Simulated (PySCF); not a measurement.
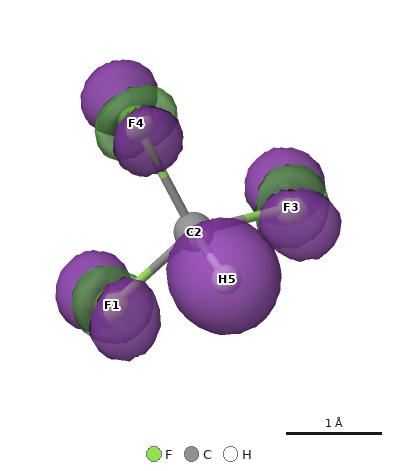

Figure. CHF3, SMILES `FC(F)F`. Fukui function f⁻ = ρ(N) − ρ(N−1) at fixed geometry, surfaces at ±0.08 e/Å³ (purple positive, green negative).

PySCF calculation, ωB97X/def2-TZVP, gas phase; geometry: GFN2-xTB. No frequency check shows the geometry to be a minimum.

Q: On which atoms does the density change most on removal of an electron?

A: f⁻ (Hirshfeld-condensed) is largest on F1, F3 and F4 (0.21 each), H5 (0.20) and C2 (0.15); the vertical ionisation energy is 14.49 eV (the stability of the cation's solution wasn't checked). Condensed values hint at sites of electrophilic attack but needn't mark the atom that reacts. Shares this close don't rank the sites. Orbital relaxation makes it negative in places (0.12 e in all).

The PySCF run behind this (5 atoms in its input) needed 18 s of wall time on one thread of Intel Xeon Platinum 8375C (Ice Lake). The host was shared, so the time is rough.
